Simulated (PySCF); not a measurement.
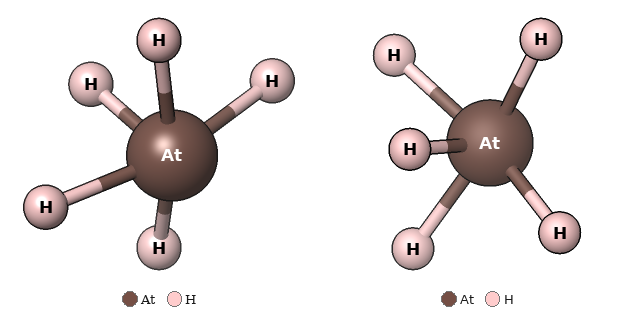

Both panels show the same species.

The geometry was computed by an optimisation with PBE0/def2-TZVP with core potentials.

Describe the molecule.

The molecule is H₅At. This geometry has C4v symmetry. Coordination: 1 At square pyramidal.

More results for the same structure follow; atom numbers are the same in all pictures, views and colours differ.

Levels of theory compared

Program: PySCF 2.14.0.

At this fixed geometry, give vertical IP (eV) at these levels: HF/def2-TZVP with core potentials; MP2/def2-TZVP with core potentials; PBE/def2-TZVP with core potentials; PBE0/def2-TZVP with core potentials.

```json
{"level": "HF/def2-TZVP with core potentials", "vertical IP (eV)": "7.69"}
{"level": "MP2/def2-TZVP with core potentials", "vertical IP (eV)": "8.32"}
{"level": "PBE/def2-TZVP with core potentials", "vertical IP (eV)": "8.24"}
{"level": "PBE0/def2-TZVP with core potentials", "vertical IP (eV)": "8.31"}
```

Vibrations

Harmonic vibrations computed with RKS-based PBE0, At def2-TZVP with ECP60, H def2-TZVP; scalar-relativistic core potentials; density fitting (PySCF 2.14.0) at a stationary point of the same level.

How many vibrational modes are there, and where do they lie?

12 modes: 524, 603, 603, 746, 813, 960, 960, 1377, 1377, 1528, 1562, 1982 cm⁻¹.

Bond orders

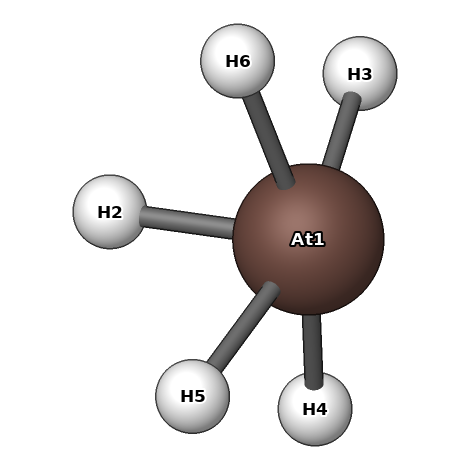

The thickness of each stick grows with its Mayer bond order. Method: PBE0/def2-TZVP, core potentials on At (PySCF 2.14.0).

List the Mayer bond orders of At1–H2, At1–H3 (one bond of each equivalent set).

| bond | Mayer order | length (Å) |
| --- | --- | --- |
| At1–H2 | 0.82 | 1.722 |
| At1–H3 | 0.69 | 1.936 |

Thermal motion

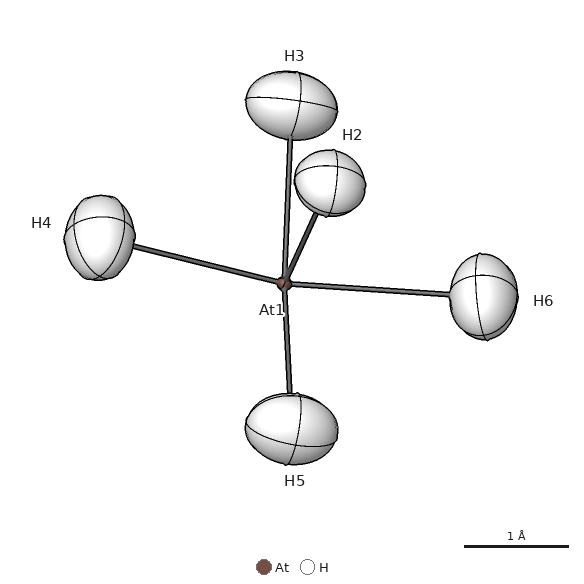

Displacement ellipsoids at the 50 % level, enlarged 2 times, from the internal vibrations of the free molecule (harmonic, no overall translation or rotation; no half-axis is drawn under 0.075 Å). Vibrations computed with RKS-based PBE0, At def2-TZVP with ECP60, H def2-TZVP; scalar-relativistic core potentials; density fitting (PySCF 2.14.0). Temperature: 0 K (zero-point motion alone).

Which atom moves most?

H3, H4, H5, H6, with U_eq = 0.0154 Å².

Does H4 move more along its bond or across it?

Across it: the root-mean-square amplitude is 0.108 Å along the bond and up to 0.146 Å across, since bending and torsion are softer than stretching.

List U_eq and the three principal root-mean-square amplitudes for each kind of atom.

```tsv
atom	U_eq (Å²)	rms amplitudes (Å)
At1	< 0.00001	0.001, 0.001, 0.001
H2	0.0113	0.092, 0.113, 0.113
H3, H4, H5, H6	0.0154	0.107, 0.116, 0.146
```

Time and hardware: 5 timed runs behind this (inputs of 6 atoms) needed 1.1 to 45 s of wall time each (median 11 s), on 4 threads (processor not recorded).
